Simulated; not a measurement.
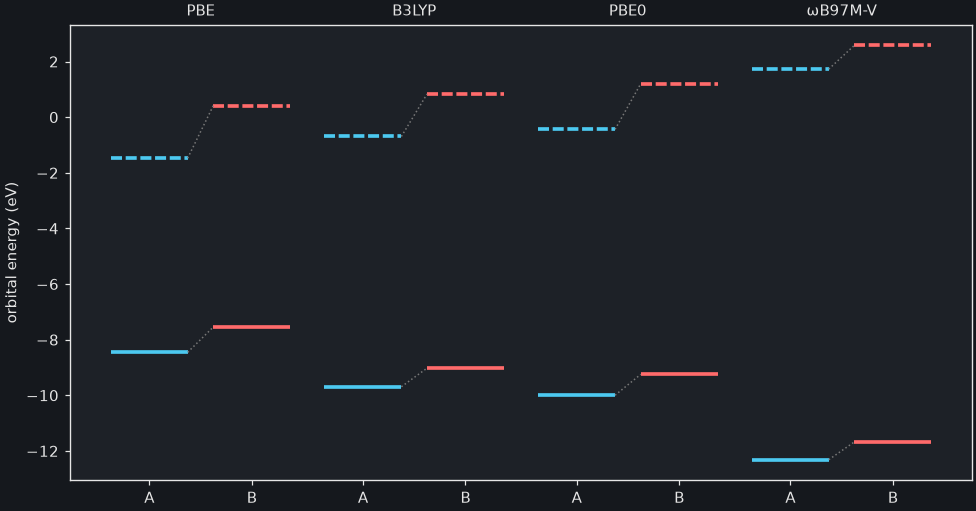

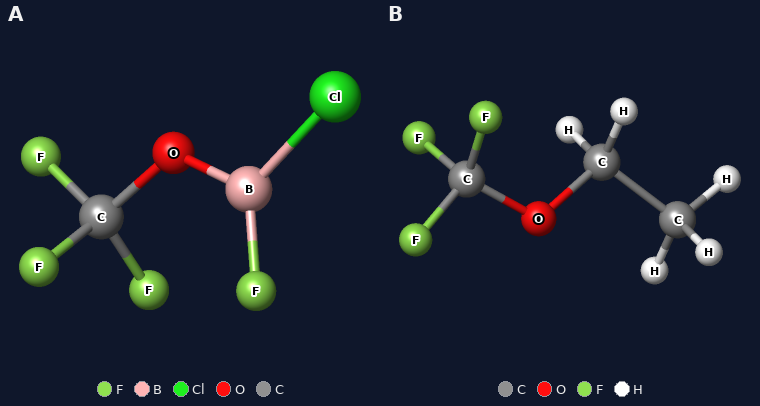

One change: A, CBClF₄O (SMILES FB(Cl)OC(F)(F)F), becomes B, C₃H₅F₃O (SMILES CCOC(F)(F)F). BClF (bound through B) on O is replaced by C₂H₅. HOMO (solid) and LUMO (dashed) computed in def2-TZVPP at PBE0-D4/def2-TZVP geometries, both minima by their frequencies, gas phase. Empty levels above zero depend strongly on the basis.

What does the change do to HOMO and LUMO?

PBE: the HOMO rises by 0.91 eV, the LUMO rises by 1.89 eV, and the separation goes from 6.98 to 7.96 eV. B3LYP: the HOMO rises by 0.67 eV, the LUMO rises by 1.53 eV, and the separation goes from 9.00 to 9.86 eV. PBE0: the HOMO rises by 0.75 eV, the LUMO rises by 1.64 eV, and the separation goes from 9.56 to 10.45 eV. ωB97M-V: the HOMO rises by 0.64 eV, the LUMO rises by 0.86 eV, and the separation goes from 14.04 to 14.26 eV.

Do the functionals agree on the effect?

They agree on the direction for both levels; the HOMO shift lies between 0.64 and 0.91 eV and the LUMO shift between 0.86 and 1.89 eV, while the separations themselves differ by up to 7.1 eV between functionals.

Caveats: one conformer of each flexible molecule.
